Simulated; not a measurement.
## Molecular dynamics of Si2H6F (part 1 of 4)

- system: Si2H6F, multiplicity 2
- method: UKS LDA/6-31G*

It belongs to a series of runs on one base structure; here: dynamics from the highest image of the converged band. Figures and captions count atoms from 1; the log counts them from 0 in places.

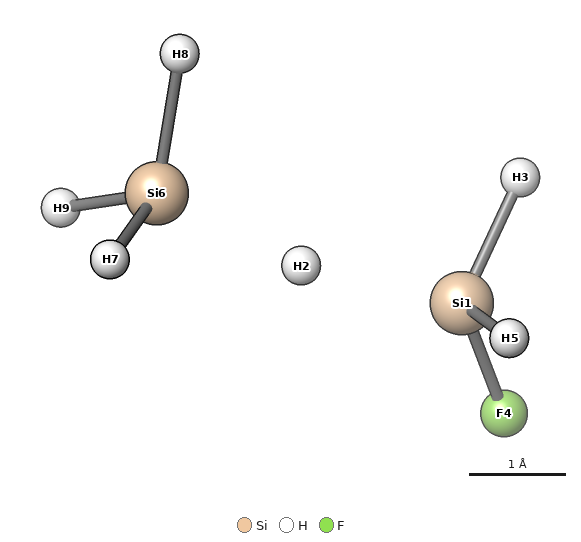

*The input geometry (ball-and-stick view, seen at a tilt; atoms are numbered from 1 in the order of the input).*

**Input file**
```yaml
crystal:
  periodic: [false, false, false]
  atoms:
    - { symbol: Si, position_ang: [-0.056809, 0.098611, -0.002453] }
    - { symbol: H, position_ang: [-0.214012, 0.210408, 1.728371] }
    - { symbol: H, position_ang: [1.417196, 0.305203, -0.239371] }
    - { symbol: F, position_ang: [-0.891279, 1.069164, -0.986979] }
    - { symbol: H, position_ang: [-0.420637, -1.334257, -0.296405] }
    - { symbol: Si, position_ang: [-0.014416, -0.025302, 3.477232] }
    - { symbol: H, position_ang: [-0.961494, -1.083401, 3.965208] }
    - { symbol: H, position_ang: [1.403359, -0.424343, 3.772707] }
    - { symbol: H, position_ang: [-0.321709, 1.289917, 4.131988] }
magnetization:
  spin_polarized: true
  initial_magnetization: 1
basis:
  gaussian: { orbitals: "6-31G*" }
hamiltonian:
  xc: lda
md:
  timestep: 0.5
  n_steps: 200
  ensemble: nve
  temperature: 100.0
  initial_velocities: maxwell_boltzmann
  seed: 2985
```

Run on 1 thread of Intel Xeon (Granite Rapids), 32 GiB of memory available, shared host.

Launched with:
```bash
dft run input.yaml --threads 1 --pin off --max-ram 2048MiB --backend cpu --events-out ev --progress --plain --runs-dir out
```

**The program's output**
```
Engine: dft, x86_64-unknown-linux-gnu
Functional definition: SPW92
  exchange = slater_x
  correlation = pw_c
812 factors; their error is unknown
mean field evaluation 1: about -18483.6497 eV, gradient 2.0e1 eV
mean field evaluation 2: about -18480.2612 eV, gradient 4.1e1 eV
mean field evaluation 4: about -18485.2842 eV, gradient 1.3e0 eV
mean field evaluation 8: about -18485.2257 eV, gradient 1.9e-2 eV
mean field -18485.22573819 eV, -679.3195161426 hartree, gradient 1.9e-5 eV, S^2 0.751171; 0 other end points of the search recorded, 0 dependent functions left out
the calculation of the forces begins
reference -18485.22577816 eV, -679.3195176113 hartree; 22, 21 occupied and 43, 44 virtual orbitals, 812 factors
md step     0: t =     0.00 fs  T =   100.0 K  F+E_penalty+E_count = -18485.22573819 eV  E_kin = 0.090482 eV  conserved = -18485.13525619 eV  (26 SCF iters)
these checks for a lower state are left out or cut short: starts, cluster_reference, orbital_swaps, neighbouring_geometries, increment
812 factors; their error is unknown
mean field evaluation 16: about -18485.2955 eV, gradient 2.3e-1 eV
mean field -18485.22452700 eV, -679.3194716320 hartree, gradient 2.7e-5 eV, S^2 0.751172; 0 other end points of the search recorded, 0 dependent functions left out
the calculation of the forces begins
reference -18485.22456696 eV, -679.3194731007 hartree; 22, 21 occupied and 43, 44 virtual orbitals, 812 factors
md step     1: t =     0.50 fs  T =    98.7 K  F+E_penalty+E_count = -18485.22452700 eV  E_kin = 0.089279 eV  conserved = -18485.13524788 eV  (23 SCF iters)
[... from here on the SCF iterations and repeated set-up lines of each step are left out, up to the last step ...]
md step     2: t =     1.00 fs  T =    94.7 K  F+E_penalty+E_count = -18485.22090175 eV  E_kin = 0.085685 eV  conserved = -18485.13521683 eV  (23 SCF iters)
md step     3: t =     1.50 fs  T =    88.6 K  F+E_penalty+E_count = -18485.21536505 eV  E_kin = 0.080198 eV  conserved = -18485.13516699 eV  (23 SCF iters)
md step     4: t =     2.00 fs  T =    81.3 K  F+E_penalty+E_count = -18485.20871262 eV  E_kin = 0.073606 eV  conserved = -18485.13510639 eV  (24 SCF iters)
md step     5: t =     2.50 fs  T =    73.9 K  F+E_penalty+E_count = -18485.20190504 eV  E_kin = 0.066859 eV  conserved = -18485.13504599 eV  (24 SCF iters)
md step     6: t =     3.00 fs  T =    67.3 K  F+E_penalty+E_count = -18485.19589612 eV  E_kin = 0.060899 eV  conserved = -18485.13499737 eV  (23 SCF iters)
md step     7: t =     3.50 fs  T =    62.4 K  F+E_penalty+E_count = -18485.19145231 eV  E_kin = 0.056482 eV  conserved = -18485.13497004 eV  (24 SCF iters)
md step     8: t =     4.00 fs  T =    59.7 K  F+E_penalty+E_count = -18485.18900524 eV  E_kin = 0.054036 eV  conserved = -18485.13496895 eV  (23 SCF iters)
md step     9: t =     4.50 fs  T =    59.2 K  F+E_penalty+E_count = -18485.18857451 eV  E_kin = 0.053581 eV  conserved = -18485.13499328 eV  (23 SCF iters)
md step    10: t =     5.00 fs  T =    60.5 K  F+E_penalty+E_count = -18485.18978027 eV  E_kin = 0.054744 eV  conserved = -18485.13503664 eV  (23 SCF iters)
md step    11: t =     5.50 fs  T =    62.8 K  F+E_penalty+E_count = -18485.19194135 eV  E_kin = 0.056852 eV  conserved = -18485.13508898 eV  (24 SCF iters)
md step    12: t =     6.00 fs  T =    65.3 K  F+E_penalty+E_count = -18485.19423137 eV  E_kin = 0.059092 eV  conserved = -18485.13513913 eV  (24 SCF iters)
md step    13: t =     6.50 fs  T =    67.1 K  F+E_penalty+E_count = -18485.19585333 eV  E_kin = 0.060676 eV  conserved = -18485.13517734 eV  (24 SCF iters)
md step    14: t =     7.00 fs  T =    67.4 K  F+E_penalty+E_count = -18485.19619295 eV  E_kin = 0.060996 eV  conserved = -18485.13519718 eV  (24 SCF iters)
md step    15: t =     7.50 fs  T =    66.0 K  F+E_penalty+E_count = -18485.19492191 eV  E_kin = 0.059726 eV  conserved = -18485.13519624 eV  (24 SCF iters)
md step    16: t =     8.00 fs  T =    62.8 K  F+E_penalty+E_count = -18485.19203870 eV  E_kin = 0.056863 eV  conserved = -18485.13517594 eV  (23 SCF iters)
md step    17: t =     8.50 fs  T =    58.3 K  F+E_penalty+E_count = -18485.18784930 eV  E_kin = 0.052709 eV  conserved = -18485.13514062 eV  (24 SCF iters)
md step    18: t =     9.00 fs  T =    52.8 K  F+E_penalty+E_count = -18485.18290088 eV  E_kin = 0.047804 eV  conserved = -18485.13509642 eV  (23 SCF iters)
md step    19: t =     9.50 fs  T =    47.3 K  F+E_penalty+E_count = -18485.17788560 eV  E_kin = 0.042836 eV  conserved = -18485.13505010 eV  (23 SCF iters)
md step    20: t =    10.00 fs  T =    42.6 K  F+E_penalty+E_count = -18485.17353284 eV  E_kin = 0.038524 eV  conserved = -18485.13500838 eV  (22 SCF iters)
md step    21: t =    10.50 fs  T =    39.3 K  F+E_penalty+E_count = -18485.17050355 eV  E_kin = 0.035527 eV  conserved = -18485.13497673 eV  (22 SCF iters)
md step    22: t =    11.00 fs  T =    38.0 K  F+E_penalty+E_count = -18485.16930035 eV  E_kin = 0.034341 eV  conserved = -18485.13495933 eV  (26 SCF iters)
md step    23: t =    11.50 fs  T =    38.9 K  F+E_penalty+E_count = -18485.17019995 eV  E_kin = 0.035241 eV  conserved = -18485.13495857 eV  (23 SCF iters)
md step    24: t =    12.00 fs  T =    42.3 K  F+E_penalty+E_count = -18485.17321423 eV  E_kin = 0.038239 eV  conserved = -18485.13497492 eV  (22 SCF iters)
md step    25: t =    12.50 fs  T =    47.6 K  F+E_penalty+E_count = -18485.17808290 eV  E_kin = 0.043076 eV  conserved = -18485.13500684 eV  (23 SCF iters)
md step    26: t =    13.00 fs  T =    54.4 K  F+E_penalty+E_count = -18485.18429843 eV  E_kin = 0.049248 eV  conserved = -18485.13505088 eV  (23 SCF iters)
md step    27: t =    13.50 fs  T =    62.0 K  F+E_penalty+E_count = -18485.19116208 eV  E_kin = 0.056060 eV  conserved = -18485.13510194 eV  (23 SCF iters)
md step    28: t =    14.00 fs  T =    69.3 K  F+E_penalty+E_count = -18485.19786652 eV  E_kin = 0.062713 eV  conserved = -18485.13515359 eV  (23 SCF iters)
md step    29: t =    14.50 fs  T =    75.6 K  F+E_penalty+E_count = -18485.20359887 eV  E_kin = 0.068400 eV  conserved = -18485.13519879 eV  (23 SCF iters)
md step    30: t =    15.00 fs  T =    80.0 K  F+E_penalty+E_count = -18485.20765311 eV  E_kin = 0.072422 eV  conserved = -18485.13523071 eV  (23 SCF iters)
md step    31: t =    15.50 fs  T =    82.1 K  F+E_penalty+E_count = -18485.20953843 eV  E_kin = 0.074295 eV  conserved = -18485.13524370 eV  (23 SCF iters)
md step    32: t =    16.00 fs  T =    81.6 K  F+E_penalty+E_count = -18485.20906662 eV  E_kin = 0.073832 eV  conserved = -18485.13523455 eV  (23 SCF iters)
md step    33: t =    16.50 fs  T =    78.7 K  F+E_penalty+E_count = -18485.20639993 eV  E_kin = 0.071196 eV  conserved = -18485.13520355 eV  (23 SCF iters)
md step    34: t =    17.00 fs  T =    73.9 K  F+E_penalty+E_count = -18485.20204375 eV  E_kin = 0.066889 eV  conserved = -18485.13515505 eV  (24 SCF iters)
md step    35: t =    17.50 fs  T =    68.2 K  F+E_penalty+E_count = -18485.19677531 eV  E_kin = 0.061678 eV  conserved = -18485.13509726 eV  (23 SCF iters)
md step    36: t =    18.00 fs  T =    62.4 K  F+E_penalty+E_count = -18485.19151301 eV  E_kin = 0.056472 eV  conserved = -18485.13504106 eV  (23 SCF iters)
md step    37: t =    18.50 fs  T =    57.6 K  F+E_penalty+E_count = -18485.18714606 eV  E_kin = 0.052148 eV  conserved = -18485.13499758 eV  (23 SCF iters)
md step    38: t =    19.00 fs  T =    54.6 K  F+E_penalty+E_count = -18485.18435979 eV  E_kin = 0.049384 eV  conserved = -18485.13497581 eV  (23 SCF iters)
md step    39: t =    19.50 fs  T =    53.6 K  F+E_penalty+E_count = -18485.18349656 eV  E_kin = 0.048516 eV  conserved = -18485.13498010 eV  (23 SCF iters)
md step    40: t =    20.00 fs  T =    54.7 K  F+E_penalty+E_count = -18485.18448863 eV  E_kin = 0.049480 eV  conserved = -18485.13500904 eV  (23 SCF iters)
md step    41: t =    20.50 fs  T =    57.3 K  F+E_penalty+E_count = -18485.18687996 eV  E_kin = 0.051824 eV  conserved = -18485.13505581 eV  (23 SCF iters)
md step    42: t =    21.00 fs  T =    60.6 K  F+E_penalty+E_count = -18485.18993162 eV  E_kin = 0.054822 eV  conserved = -18485.13511011 eV  (23 SCF iters)
md step    43: t =    21.50 fs  T =    63.7 K  F+E_penalty+E_count = -18485.19278213 eV  E_kin = 0.057621 eV  conserved = -18485.13516069 eV  (23 SCF iters)
md step    44: t =    22.00 fs  T =    65.7 K  F+E_penalty+E_count = -18485.19462310 eV  E_kin = 0.059425 eV  conserved = -18485.13519795 eV  (23 SCF iters)
md step    45: t =    22.50 fs  T =    65.9 K  F+E_penalty+E_count = -18485.19485092 eV  E_kin = 0.059635 eV  conserved = -18485.13521572 eV  (26 SCF iters)
md step    46: t =    23.00 fs  T =    64.1 K  F+E_penalty+E_count = -18485.19316628 eV  E_kin = 0.057954 eV  conserved = -18485.13521189 eV  (23 SCF iters)
md step    47: t =    23.50 fs  T =    60.1 K  F+E_penalty+E_count = -18485.18961001 eV  E_kin = 0.054422 eV  conserved = -18485.13518827 eV  (24 SCF iters)
md step    48: t =    24.00 fs  T =    54.6 K  F+E_penalty+E_count = -18485.18453796 eV  E_kin = 0.049388 eV  conserved = -18485.13514958 eV  (23 SCF iters)
md step    49: t =    24.50 fs  T =    48.0 K  F+E_penalty+E_count = -18485.17854863 eV  E_kin = 0.043446 eV  conserved = -18485.13510229 eV  (23 SCF iters)
md step    50: t =    25.00 fs  T =    41.3 K  F+E_penalty+E_count = -18485.17238150 eV  E_kin = 0.037328 eV  conserved = -18485.13505350 eV  (23 SCF iters)
md step    51: t =    25.50 fs  T =    35.1 K  F+E_penalty+E_count = -18485.16680457 eV  E_kin = 0.031795 eV  conserved = -18485.13500993 eV  (23 SCF iters)
md step    52: t =    26.00 fs  T =    30.4 K  F+E_penalty+E_count = -18485.16250655 eV  E_kin = 0.027529 eV  conserved = -18485.13497712 eV  (23 SCF iters)
md step    53: t =    26.50 fs  T =    27.7 K  F+E_penalty+E_count = -18485.16000662 eV  E_kin = 0.025047 eV  conserved = -18485.13495924 eV  (23 SCF iters)
md step    54: t =    27.00 fs  T =    27.2 K  F+E_penalty+E_count = -18485.15958880 eV  E_kin = 0.024630 eV  conserved = -18485.13495832 eV  (23 SCF iters)
md step    55: t =    27.50 fs  T =    29.1 K  F+E_penalty+E_count = -18485.16126796 eV  E_kin = 0.026294 eV  conserved = -18485.13497443 eV  (22 SCF iters)
md step    56: t =    28.00 fs  T =    32.9 K  F+E_penalty+E_count = -18485.16478836 eV  E_kin = 0.029783 eV  conserved = -18485.13500566 eV  (23 SCF iters)
md step    57: t =    28.50 fs  T =    38.2 K  F+E_penalty+E_count = -18485.16965482 eV  E_kin = 0.034607 eV  conserved = -18485.13504824 eV  (23 SCF iters)
md step    58: t =    29.00 fs  T =    44.3 K  F+E_penalty+E_count = -18485.17519401 eV  E_kin = 0.040097 eV  conserved = -18485.13509685 eV  (23 SCF iters)
md step    59: t =    29.50 fs  T =    50.3 K  F+E_penalty+E_count = -18485.18064038 eV  E_kin = 0.045495 eV  conserved = -18485.13514514 eV  (24 SCF iters)
md step    60: t =    30.00 fs  T =    55.3 K  F+E_penalty+E_count = -18485.18523906 eV  E_kin = 0.050053 eV  conserved = -18485.13518609 eV  (23 SCF iters)
md step    61: t =    30.50 fs  T =    58.7 K  F+E_penalty+E_count = -18485.18835582 eV  E_kin = 0.053143 eV  conserved = -18485.13521328 eV  (23 SCF iters)
md step    62: t =    31.00 fs  T =    60.1 K  F+E_penalty+E_count = -18485.18957900 eV  E_kin = 0.054357 eV  conserved = -18485.13522160 eV  (23 SCF iters)
md step    63: t =    31.50 fs  T =    59.2 K  F+E_penalty+E_count = -18485.18879836 eV  E_kin = 0.053590 eV  conserved = -18485.13520856 eV  (23 SCF iters)
md step    64: t =    32.00 fs  T =    56.4 K  F+E_penalty+E_count = -18485.18624243 eV  E_kin = 0.051067 eV  conserved = -18485.13517502 eV  (23 SCF iters)
md step    65: t =    32.50 fs  T =    52.3 K  F+E_penalty+E_count = -18485.18246096 eV  E_kin = 0.047335 eV  conserved = -18485.13512592 eV  (23 SCF iters)
md step    66: t =    33.00 fs  T =    47.7 K  F+E_penalty+E_count = -18485.17824479 eV  E_kin = 0.043175 eV  conserved = -18485.13506979 eV  (24 SCF iters)
md step    67: t =    33.50 fs  T =    43.6 K  F+E_penalty+E_count = -18485.17449004 eV  E_kin = 0.039473 eV  conserved = -18485.13501742 eV  (24 SCF iters)
md step    68: t =    34.00 fs  T =    40.9 K  F+E_penalty+E_count = -18485.17202811 eV  E_kin = 0.037048 eV  conserved = -18485.13497966 eV  (27 SCF iters)
md step    69: t =    34.50 fs  T =    40.3 K  F+E_penalty+E_count = -18485.17145667 eV  E_kin = 0.036492 eV  conserved = -18485.13496476 eV  (23 SCF iters)
md step    70: t =    35.00 fs  T =    42.0 K  F+E_penalty+E_count = -18485.17301200 eV  E_kin = 0.038036 eV  conserved = -18485.13497609 eV  (23 SCF iters)
md step    71: t =    35.50 fs  T =    45.9 K  F+E_penalty+E_count = -18485.17651626 eV  E_kin = 0.041505 eV  conserved = -18485.13501126 eV  (24 SCF iters)
md step    72: t =    36.00 fs  T =    51.2 K  F+E_penalty+E_count = -18485.18141454 eV  E_kin = 0.046352 eV  conserved = -18485.13506274 eV  (24 SCF iters)
md step    73: t =    36.50 fs  T =    57.2 K  F+E_penalty+E_count = -18485.18689238 eV  E_kin = 0.051773 eV  conserved = -18485.13511977 eV  (23 SCF iters)
md step    74: t =    37.00 fs  T =    62.9 K  F+E_penalty+E_count = -18485.19204365 eV  E_kin = 0.056873 eV  conserved = -18485.13517095 eV  (23 SCF iters)
md step    75: t =    37.50 fs  T =    67.2 K  F+E_penalty+E_count = -18485.19604768 eV  E_kin = 0.060841 eV  conserved = -18485.13520694 eV  (24 SCF iters)
md step    76: t =    38.00 fs  T =    69.7 K  F+E_penalty+E_count = -18485.19831654 eV  E_kin = 0.063094 eV  conserved = -18485.13522238 eV  (24 SCF iters)
md step    77: t =    38.50 fs  T =    70.0 K  F+E_penalty+E_count = -18485.19858457 eV  E_kin = 0.063369 eV  conserved = -18485.13521581 eV  (24 SCF iters)
md step    78: t =    39.00 fs  T =    68.2 K  F+E_penalty+E_count = -18485.19693268 eV  E_kin = 0.061743 eV  conserved = -18485.13518992 eV  (24 SCF iters)
md step    79: t =    39.50 fs  T =    64.8 K  F+E_penalty+E_count = -18485.19375018 eV  E_kin = 0.058600 eV  conserved = -18485.13515008 eV  (24 SCF iters)
md step    80: t =    40.00 fs  T =    60.3 K  F+E_penalty+E_count = -18485.18965177 eV  E_kin = 0.054549 eV  conserved = -18485.13510319 eV  (24 SCF iters)
md step    81: t =    40.50 fs  T =    55.6 K  F+E_penalty+E_count = -18485.18536871 eV  E_kin = 0.050312 eV  conserved = -18485.13505653 eV  (24 SCF iters)
md step    82: t =    41.00 fs  T =    51.5 K  F+E_penalty+E_count = -18485.18163377 eV  E_kin = 0.046617 eV  conserved = -18485.13501664 eV  (23 SCF iters)
md step    83: t =    41.50 fs  T =    48.7 K  F+E_penalty+E_count = -18485.17907656 eV  E_kin = 0.044088 eV  conserved = -18485.13498867 eV  (23 SCF iters)
md step    84: t =    42.00 fs  T =    47.7 K  F+E_penalty+E_count = -18485.17814061 eV  E_kin = 0.043165 eV  conserved = -18485.13497588 eV  (23 SCF iters)
md step    85: t =    42.50 fs  T =    48.7 K  F+E_penalty+E_count = -18485.17902971 eV  E_kin = 0.044050 eV  conserved = -18485.13497953 eV  (23 SCF iters)
md step    86: t =    43.00 fs  T =    51.6 K  F+E_penalty+E_count = -18485.18168673 eV  E_kin = 0.046688 eV  conserved = -18485.13499895 eV  (23 SCF iters)
md step    87: t =    43.50 fs  T =    56.1 K  F+E_penalty+E_count = -18485.18580487 eV  E_kin = 0.050773 eV  conserved = -18485.13503153 eV  (23 SCF iters)
md step    88: t =    44.00 fs  T =    61.7 K  F+E_penalty+E_count = -18485.19086935 eV  E_kin = 0.055796 eV  conserved = -18485.13507309 eV  (23 SCF iters)
md step    89: t =    44.50 fs  T =    67.5 K  F+E_penalty+E_count = -18485.19622502 eV  E_kin = 0.061107 eV  conserved = -18485.13511824 eV  (23 SCF iters)
md step    90: t =    45.00 fs  T =    72.9 K  F+E_penalty+E_count = -18485.20116366 eV  E_kin = 0.066003 eV  conserved = -18485.13516072 eV  (24 SCF iters)
md step    91: t =    45.50 fs  T =    77.2 K  F+E_penalty+E_count = -18485.20502362 eV  E_kin = 0.069829 eV  conserved = -18485.13519423 eV  (27 SCF iters)
md step    92: t =    46.00 fs  T =    79.7 K  F+E_penalty+E_count = -18485.20729036 eV  E_kin = 0.072077 eV  conserved = -18485.13521304 eV  (24 SCF iters)
md step    93: t =    46.50 fs  T =    80.1 K  F+E_penalty+E_count = -18485.20768590 eV  E_kin = 0.072473 eV  conserved = -18485.13521316 eV  (24 SCF iters)
md step    94: t =    47.00 fs  T =    78.5 K  F+E_penalty+E_count = -18485.20623092 eV  E_kin = 0.071038 eV  conserved = -18485.13519310 eV  (24 SCF iters)
md step    95: t =    47.50 fs  T =    75.3 K  F+E_penalty+E_count = -18485.20326494 eV  E_kin = 0.068110 eV  conserved = -18485.13515474 eV  (24 SCF iters)
md step    96: t =    48.00 fs  T =    71.1 K  F+E_penalty+E_count = -18485.19941246 eV  E_kin = 0.064309 eV  conserved = -18485.13510390 eV  (24 SCF iters)
md step    97: t =    48.50 fs  T =    66.8 K  F+E_penalty+E_count = -18485.19549058 eV  E_kin = 0.060441 eV  conserved = -18485.13504940 eV  (24 SCF iters)
md step    98: t =    49.00 fs  T =    63.4 K  F+E_penalty+E_count = -18485.19236855 eV  E_kin = 0.057367 eV  conserved = -18485.13500174 eV  (23 SCF iters)
md step    99: t =    49.50 fs  T =    61.7 K  F+E_penalty+E_count = -18485.19080215 eV  E_kin = 0.055831 eV  conserved = -18485.13497095 eV  (23 SCF iters)
md step   100: t =    50.00 fs  T =    62.2 K  F+E_penalty+E_count = -18485.19127801 eV  E_kin = 0.056314 eV  conserved = -18485.13496398 eV  (23 SCF iters)
md step   101: t =    50.50 fs  T =    65.1 K  F+E_penalty+E_count = -18485.19390571 eV  E_kin = 0.058923 eV  conserved = -18485.13498293 eV  (23 SCF iters)
md step   102: t =    51.00 fs  T =    70.0 K  F+E_penalty+E_count = -18485.19838645 eV  E_kin = 0.063362 eV  conserved = -18485.13502419 eV  (23 SCF iters)
md step   103: t =    51.50 fs  T =    76.2 K  F+E_penalty+E_count = -18485.20406850 eV  E_kin = 0.068989 eV  conserved = -18485.13507957 eV  (24 SCF iters)
md step   104: t =    52.00 fs  T =    82.8 K  F+E_penalty+E_count = -18485.21007559 eV  E_kin = 0.074937 eV  conserved = -18485.13513824 eV  (24 SCF iters)
```

Time and hardware: the LDA/6-31G* dynamics run behind this (9 atoms in its input) took 2.7 min (wall time) on one thread of Intel Xeon 6975P-C (Granite Rapids). The machine was shared, so the time is rough. The program was a development build.
